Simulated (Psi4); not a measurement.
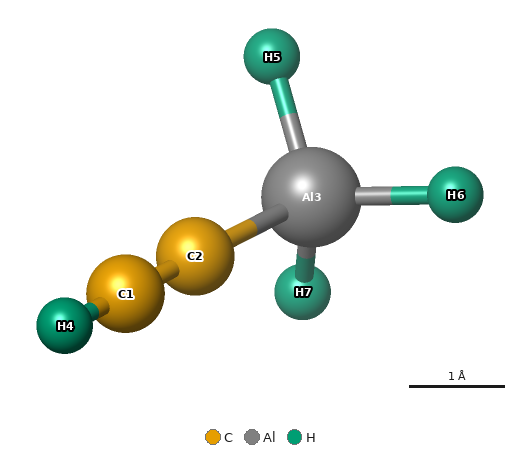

Fig. 1: The structure (ball-and-stick view, seen at a tilt; atoms are numbered from 1 in the order of the input). Sticks mark near contacts.

# C2H4Al (charge −1): single-point calculation

System: C2H4Al, charge −1, SMILES C#[C][AlH3-].
Method: REMP2/6-311G, RHF (Psi4 1.11).

The geometry comes from this level: GFN2-xTB.

## Output
```
Psi4 1.11 release

   => Loading Basis Set <=

    Name: 6-311G
    Role: ORBITAL
    Keyword: BASIS

         ---------------------------------------------------------
                                   SCF
                              RHF Reference
                        1 Threads,   1525 MiB Core
         ---------------------------------------------------------

  ==> Geometry <==

    Molecular point group: c1
    Full point group: C1

    Geometry (in Angstrom), charge = -1, multiplicity = 1:

       Center              X                  Y                   Z               Mass
    ------------   -----------------  -----------------  -----------------  -----------------
         C           -0.916000000000    -1.890510000000     0.036740000000    12.000000000000
         C           -0.396540000000    -0.796130000000     0.007040000000    12.000000000000
         AL           0.491510000000     1.012710000000    -0.020910000000    26.981538530000
         H           -1.380740000000    -2.845310000000     0.060780000000     1.007825032230
         H            0.284440000000     1.706620000000    -1.474090000000     1.007825032230
         H           -0.163180000000     1.963600000000     1.120790000000     1.007825032230
         H            2.080500000000     0.849040000000     0.269660000000     1.007825032230

  Running in c1 symmetry.

  Rotational constants: A =      2.38864  B =      0.14193  C =      0.14193 [cm^-1]
  Rotational constants: A =  71609.69343  B =   4255.09832  C =   4254.99676 [MHz]
  Nuclear repulsion =   74.135103438769605

  Charge       = -1
  Multiplicity = 1
  Electrons    = 30
  Nalpha       = 15
  Nbeta        = 15

  ==> Algorithm <==

  SCF Algorithm Type is DIRECT.
  DIIS enabled.
  MOM disabled.
  Fractional occupation disabled.
  Guess Type is SAD.
  Energy threshold   = 1.00e-08
  Density threshold  = 1.00e-08
  Integral threshold = 1.00e-12

  ==> Primary Basis <==

  Basis Set: 6-311G
    Blend: 6-311G
    Number of shells: 37
    Number of basis functions: 59
    Number of Cartesian functions: 59
    Spherical Harmonics?: true
    Max angular momentum: 1

  ==> Integral Setup <==

  ==> DirectJK: Integral-Direct J/K Matrices <==

    J tasked:                  Yes
    K tasked:                  Yes
    wK tasked:                  No
    Integrals threads:           1
    Screening Type:           CSAM
    Screening Cutoff:        1E-12
    Incremental Fock:           No

  Minimum eigenvalue in the overlap matrix is 5.6689772739E-04.
  Reciprocal condition number of the overlap matrix is 1.2266501855E-04.
    Using symmetric orthogonalization.

  ==> Pre-Iterations <==

  SCF Guess: Superposition of Atomic Densities via on-the-fly atomic UHF (no occupation information).

   -------------------------
    Irrep   Nso     Nmo
   -------------------------
     A         59      59
   -------------------------
    Total      59      59
   -------------------------

  ==> Iterations <==

                        Total Energy        Delta E     RMS |[F,P]|

   @RHF iter SAD:  -318.59752470945926   -3.18598e+02   0.00000e+00
   @RHF iter   1:  -319.84113200110511   -1.24361e+00   5.68033e-03 DIIS/ADIIS
   @RHF iter   2:  -319.89785156932697   -5.67196e-02   2.99658e-03 DIIS/ADIIS
   @RHF iter   3:  -319.91359305521939   -1.57415e-02   8.40365e-04 DIIS/ADIIS
   @RHF iter   4:  -319.91499412231803   -1.40107e-03   1.94666e-04 DIIS/ADIIS
   @RHF iter   5:  -319.91514525287181   -1.51131e-04   3.32635e-05 DIIS
   @RHF iter   6:  -319.91515146122026   -6.20835e-06   8.60078e-06 DIIS
   @RHF iter   7:  -319.91515169890698   -2.37687e-07   2.21327e-06 DIIS
   @RHF iter   8:  -319.91515171546388   -1.65569e-08   3.68473e-07 DIIS
   @RHF iter   9:  -319.91515171614941   -6.85532e-10   6.26907e-08 DIIS
   @RHF iter  10:  -319.91515171616419   -1.47793e-11   6.07448e-09 DIIS
  Energy and wave function converged.

  ==> Post-Iterations <==

    Orbital Energies [Eh]
    ---------------------

    Doubly Occupied:

       1A    -58.256832     2A    -11.053285     3A    -11.045124
       4A     -4.669555     5A     -2.985082     6A     -2.985080
       7A     -2.985013     8A     -0.846942     9A     -0.561089
      10A     -0.415054    11A     -0.286142    12A     -0.235841
      13A     -0.235797    14A     -0.196999    15A     -0.196947

    Virtual:

      16A      0.259886    17A      0.268357    18A      0.268407
      19A      0.299031    20A      0.346658    21A      0.346751
      22A      0.396171    23A      0.447929    24A      0.448276
      25A      0.448846    26A      0.496497    27A      0.599890
      28A      0.713663    29A      0.713820    30A      0.724192
      31A      0.778816    32A      0.779085    33A      0.899361
      34A      0.933460    35A      0.955467    36A      0.955624
      37A      1.068928    38A      1.068974    39A      1.090704
      40A      1.190951    41A      1.403751    42A      1.573278
      43A      2.767164    44A      2.914303    45A      2.914534
      46A      2.979536    47A      3.199824    48A      3.199968
      49A      3.318655    50A      3.318793    51A      3.558285
      52A      3.829452    53A      4.928108    54A      8.894864
      55A      8.894908    56A      9.016179    57A     24.529375
      58A     25.082296    59A    123.066725

    Final Occupation by Irrep:
              A
    DOCC [    15 ]
    NA   [    15 ]
    NB   [    15 ]

  @RHF Final Energy:  -319.91515171616419

   => Energetics <=

    Nuclear Repulsion Energy =             74.1351034387696046
    One-Electron Energy =                -594.1909451400166517
    Two-Electron Energy =                 200.1406899850827870
    Total Energy =                       -319.9151517161642460

Computation Completed

Properties will be evaluated at   0.000000,   0.000000,   0.000000 [a0]

Properties computed using the SCF density matrix

 Multipole Moments:

 ------------------------------------------------------------------------------------
     Multipole            Electronic (a.u.)      Nuclear  (a.u.)        Total (a.u.)
 ------------------------------------------------------------------------------------

 L = 1.  Multiply by 2.5417464519 to convert [e a0] to [Debye]
 Dipole X            :          0.5360652           -1.2558931           -0.7198279
 Dipole Y            :          0.9345954           -2.4200967           -1.4855013
 Dipole Z            :          0.0941219           -0.0604901            0.0336318
 Magnitude           :                                                    1.6510594

 ------------------------------------------------------------------------------------

	total time  =          4 seconds =       0.07 minutes
  Constructing Basis Sets for DFOCC...

   => Loading Basis Set <=

    Name: (6-311G AUX)
    Role: JKFIT
    Keyword: DF_BASIS_SCF

   => Loading Basis Set <=

    Name: (6-311G AUX)
    Role: RIFIT
    Keyword: DF_BASIS_CC

  Module DFOCC Options:
  ----------------------------------------------------------------------------
  ACTIVE                        => (empty)
  BASIS_RELATIVISTIC            => (empty)
  BENCH                         => (empty)
  CC_DIIS_MAX_VECS              => (empty)
  CC_DIIS_MIN_VECS              => (empty)
  CC_LAMBDA                     => (empty)
  CC_MAXITER                    => (empty)
  CC_TYPE                       => DF              !
  CHOLESKY                      => FALSE           !
  CHOLESKY_TOLERANCE            => (empty)
  CI_TYPE                       => (empty)
  COMPUT_S2                     => (empty)
  CUBEPROP_BASIS_FUNCTIONS      => (empty)
  CUBEPROP_FILEPATH             => (empty)
  CUBEPROP_ISOCONTOUR_THRESHOLD => (empty)
  CUBEPROP_ORBITALS             => (empty)
  CUBEPROP_TASKS                => (empty)
  CUBIC_BASIS_TOLERANCE         => (empty)
  CUBIC_BLOCK_MAX_POINTS        => (empty)
  CUBIC_GRID_OVERAGE            => (empty)
  CUBIC_GRID_SPACING            => (empty)
  CUTOFF                        => (empty)
  DDX                           => (empty)
  DEBUG                         => (empty)
  DERTYPE                       => (empty)
  DF_BASIS_CC                   => (empty)
  DIE_IF_NOT_CONVERGED          => (empty)
  DKH_ORDER                     => (empty)
  DOCC                          => (empty)
  DO_DIIS                       => (empty)
  DO_LEVEL_SHIFT                => (empty)
  DO_SCS                        => FALSE           !
  DO_SOS                        => FALSE           !
  E3_SCALE                      => (empty)
  EKT_IP                        => (empty)
  EXTERNAL_POTENTIAL_SYMMETRY   => (empty)
  E_CONVERGENCE                 => 1e-06           !
  FREEZE_CORE                   => (empty)
  FREEZE_CORE_POLICY            => (empty)
  FROZEN_DOCC                   => (empty)
  FROZEN_UOCC                   => (empty)
  HESS_TYPE                     => (empty)
  INTEGRAL_CUTOFF               => (empty)
  INTEGRAL_PACKAGE              => (empty)
  LEVEL_SHIFT                   => (empty)
  LINEQ_SOLVER                  => (empty)
  LITERAL_CFOUR                 => (empty)
  LS_THC_BASIS_TOLERANCE        => (empty)
  LS_THC_DF                     => (empty)
  LS_THC_PRUNING_SCHEME         => (empty)
  LS_THC_RADIAL_POINTS          => (empty)
  LS_THC_SPHERICAL_POINTS       => (empty)
  LS_THC_S_EPSILON              => (empty)
  LS_THC_WEIGHTS_TOLERANCE      => (empty)
  MAT_NUM_COLUMN_PRINT          => (empty)
  MAX_MOGRAD_CONVERGENCE        => (empty)
  MAX_RADIAL_MOMENT             => (empty)
  MBIS_D_CONVERGENCE            => (empty)
  MBIS_MAXITER                  => (empty)
  MBIS_PRUNING_SCHEME           => (empty)
  MBIS_RADIAL_POINTS            => (empty)
  MBIS_SPHERICAL_POINTS         => (empty)
  MOLDEN_WITH_VIRTUAL           => (empty)
  MOLDEN_WRITE                  => (empty)
  MO_DIIS_NUM_VECS              => (empty)
  MO_MAXITER                    => (empty)
  MO_STEP_MAX                   => (empty)
  MP2_AMP_TYPE                  => (empty)
  MP2_OS_SCALE                  => (empty)
  MP2_SOS_SCALE                 => (empty)
  MP2_SOS_SCALE2                => (empty)
  MP2_SS_SCALE                  => (empty)
  MP2_TYPE                      => (empty)
  MP_TYPE                       => (empty)
  NAT_ORBS                      => FALSE           !
  NUM_FROZEN_DOCC               => (empty)
  NUM_FROZEN_UOCC               => (empty)
  NUM_GPUS                      => (empty)
  OCC_ORBS_PRINT                => (empty)
  OEPROP                        => (empty)
  OO_SCALE                      => (empty)
  OPT_METHOD                    => (empty)
  ORBITAL_OPTIMIZER_PACKAGE     => (empty)
  ORB_OPT                       => FALSE           !
  ORB_RESP_SOLVER               => (empty)
  ORTH_TYPE                     => (empty)
  PARENT_SYMMETRY               => (empty)
  PCG_BETA_TYPE                 => (empty)
  PCG_CONVERGENCE               => (empty)
  PCG_MAXITER                   => (empty)
  PCM                           => (empty)
  PE                            => (empty)
  PPL_TYPE                      => (empty)
  PRINT                         => (empty)
  PRINT_NOONS                   => (empty)
  PROPERTIES                    => (empty)
  PROPERTIES_ORIGIN             => (empty)
  PUREAM                        => (empty)
  QCHF                          => (empty)
  QC_MODULE                     => (empty)
  RAS1                          => (empty)
  RAS2                          => (empty)
  RAS3                          => (empty)
  RAS4                          => (empty)
  READ_SCF_3INDEX               => (empty)
  REGULARIZATION                => (empty)
  REG_PARAM                     => (empty)
  RELATIVISTIC                  => (empty)
  REMP_A                        => (empty)
  RESTRICTED_DOCC               => (empty)
  RESTRICTED_UOCC               => (empty)
  RMS_MOGRAD_CONVERGENCE        => (empty)
  R_CONVERGENCE                 => (empty)
  SCF_TYPE                      => DIRECT          !
  SCREENING                     => (empty)
  SCS_TYPE                      => (empty)
  SOCC                          => (empty)
  SOS_TYPE                      => (empty)
  TRIPLES_IABC_TYPE             => (empty)
  WFN                           => (empty)
  WFN_TYPE                      => DF-OREMP        !
  WRITER_FILE_LABEL             => (empty)
  ZORA_BASIS_TOLERANCE          => (empty)
  ZORA_NR_DEBUG                 => (empty)
  ZORA_PRUNING_SCHEME           => (empty)
  ZORA_RADIAL_POINTS            => (empty)
  ZORA_SPHERICAL_POINTS         => (empty)

	For this residual convergence, default PCG convergence is:     1.00e-07
	For this energy convergence, default residual convergence is:     3.16e-07

 ==============================================================================
 ==============================================================================
 ==============================================================================

                       DF-REMP

 ==============================================================================
 ==============================================================================
 ==============================================================================

	MO spaces...

	 FC   OCC   VIR   FV
	----------------------
	  0   15    44    0

	Number of basis functions in the DF-CC basis: 404

	Total memory requirement for DF+CC int:     21.99 MB

	Computing DF-MP2 energy ...
	=======================================================================
	Nuclear Repulsion Energy (a.u.)    :    74.13510343876960
	DF-HF Energy (a.u.)                :  -319.91515171616419
	REF Energy (a.u.)                  :  -319.91515171616419
	DF-MP2 Correlation Energy (a.u.)   :    -0.39527609514144
	DF-MP2 Total Energy (a.u.)         :  -320.31042781130566
	=======================================================================
	Using A=     0.15 as REMP mixing parameter

 ==============================================================================
 ================ Performing DF-REMP iterations... =============================
 ==============================================================================

  Iter       E_corr                  DE                 T2 RMS
  ----   ----------------      ----------------       ----------
   1      -0.4049798301         -0.0097037349         8.12e-05
   2      -0.4153485282         -0.0103686981         3.25e-05
   3      -0.4160939947         -0.0007454664         9.49e-06
   4      -0.4164031373         -0.0003091426         3.83e-06
   5      -0.4164460701         -0.0000429329         6.32e-07
   6      -0.4164431243          0.0000029458         1.59e-07
   7      -0.4164428317          0.0000002926         4.95e-08

 ==============================================================================
 ===================== DF-REMP ITERATIONS ARE CONVERGED =======================
 ==============================================================================

	=======================================================================
	================ REMP FINAL RESULTS ===================================
	=======================================================================
	Nuclear Repulsion Energy (a.u.)    :    74.13510343876960
	SCF Energy (a.u.)                  :  -319.91515171616419
	REF Energy (a.u.)                  :  -319.91515171616419
	DF-REMP Correlation Energy (a.u.)  :    -0.41644283167473
	DF-REMP Total Energy (a.u.)        :  -320.33159454783890
	=======================================================================

	total time  =          2 seconds =       0.03 minutes
```

## Standard output
```
remp2/6-311G energy: -320.3315945478 Eh
CURRENT CORRELATION ENERGY                         -0.4164428317
CURRENT ENERGY                                   -320.3315945478
CURRENT REFERENCE ENERGY                         -319.9151517162
DD SOLVATION ENERGY                                 0.0000000000
HF KINETIC ENERGY                                 319.9117435804
HF POTENTIAL ENERGY                              -639.8268952966
HF TOTAL ENERGY                                  -319.9151517162
HF VIRIAL RATIO                                     2.0000106534
MP2 CORRELATION ENERGY                             -0.3952760951
MP2 DOUBLES ENERGY                                 -0.3952760951
MP2 SINGLES ENERGY                                  0.0000000000
MP2 TOTAL ENERGY                                 -320.3104278113
NUCLEAR REPULSION ENERGY                           74.1351034388
ONE-ELECTRON ENERGY                              -594.1909451400
PCM POLARIZATION ENERGY                             0.0000000000
PE ENERGY                                           0.0000000000
REMP2 CORRELATION ENERGY                           -0.4164428317
REMP2 DOUBLES ENERGY                               -0.4164428317
REMP2 SINGLES ENERGY                                0.0000000000
REMP2 TOTAL ENERGY                               -320.3315945478
SCF ITERATION ENERGY                             -319.9151517162
SCF ITERATIONS                                     10.0000000000
SCF TOTAL ENERGY                                 -319.9151517162
SCS(N)-MP2 CORRELATION ENERGY                     319.9151517162
SCS(N)-MP2 TOTAL ENERGY                             0.0000000000
SCS-MP2 CORRELATION ENERGY                        319.9151517162
SCS-MP2 TOTAL ENERGY                                0.0000000000
SOS-MP2 CORRELATION ENERGY                        319.9151517162
SOS-MP2 TOTAL ENERGY                                0.0000000000
TWO-ELECTRON ENERGY                               200.1406899851
```

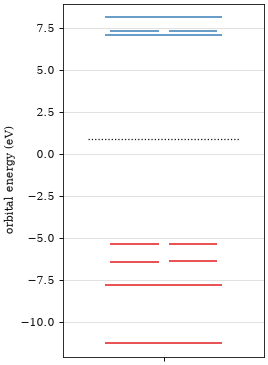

Fig. 2: Orbital energies near the frontier (SCF reference); the dotted line parts filled from empty levels, and levels within 0.02 eV of each other stand side by side. Highest filled −5.36 eV, lowest empty 7.07 eV, 12.43 eV apart.

This output came from the following input.

## Input file (c2h4al.py)
```python
import psi4

psi4.set_memory('1600 MB')
psi4.set_num_threads(1)
psi4.set_output_file('output.dat', False)

m = psi4.geometry("""
-1 1
C     -0.916000    -1.890510     0.036740
C     -0.396540    -0.796130     0.007040
Al     0.491510     1.012710    -0.020910
H     -1.380740    -2.845310     0.060780
H      0.284440     1.706620    -1.474090
H     -0.163180     1.963600     1.120790
H      2.080500     0.849040     0.269660
no_reorient
no_com
""")

options = {'reference': 'rhf', 'scf_type': 'direct', 'cc_type': 'df', 'df_scf_guess': False}
psi4.set_options(options)

e, wfn = psi4.energy("remp2/6-311G", molecule=m, return_wfn=True)
print(f'remp2/6-311G energy: {e:.10f} Eh')
for k, v in sorted(psi4.core.scalar_variables().items()):
    print(f'{k:45s} {v:18.10f}')
```

Launch command:
```bash
python c2h4al.py
```

## Summary

- outcome: converged
- total energy: −320.331595 hartree
- SCF energy: −319.915152 hartree
- MP2 energy: −320.310428 hartree
- correlation energy: −0.416443 hartree
- basis functions: 59
- HOMO of the SCF reference: −5.36 eV
- LUMO of the SCF reference: 7.07 eV
- hardware: 1 thread of AMD EPYC (Zen 3), 24 GiB of memory available, shared host
- wall time: 6.6 s
- peak memory: 0.22 GiB

## Notes

Settings chosen away from the usual ones: df_scf_guess set to false.
